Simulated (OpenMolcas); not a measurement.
How basis sets differ on InNH3Cl (SMILES [NH2][InH][Cl])

The species is InNH3Cl (6 atoms), meant as a singlet with charge 0. SMILES: `[NH2][InH][Cl]`. The shape is that of a PBE0-D4/def2-TZVP optimisation.

Quantity: the dipole moment, in D. The values are calculated.

```
                               level          kind     program  value (D)  CPU time
                           HF/STO-3G  Hartree–Fock  OpenMolcas       3.84       7 s
                            HF/3-21G  Hartree–Fock  OpenMolcas       4.46     8.6 s
HF/ANO-RCC-VDZP (DKH2, RICD fitting)  Hartree–Fock  OpenMolcas       3.63      17 s
       HF/def2-SVPD (core potential)  Hartree–Fock  OpenMolcas       3.30      21 s
```

All-electron rows without a relativistic Hamiltonian named are non-relativistic, while core potentials hold scalar relativity, so basis and relativity change together. The values span 3.30 to 4.46 D. Magnitudes only. Sets without polarisation functions give poor dipoles. Times are those of the runs behind each value, whatever else they computed, on shared processors: orders of magnitude only.

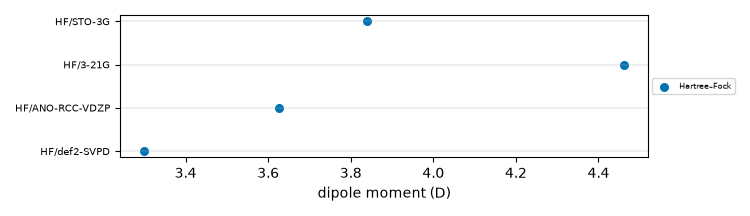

The values of the table, level by level.

Run times: 4 timed runs behind this (inputs of 6 atoms) took 7.5 to 23 s of wall time each, on one thread of AMD EPYC 7R43 (Zen 3). Launch command of the longest: `pymolcas mol.inp > mol.log`. The hosts were shared with other jobs.
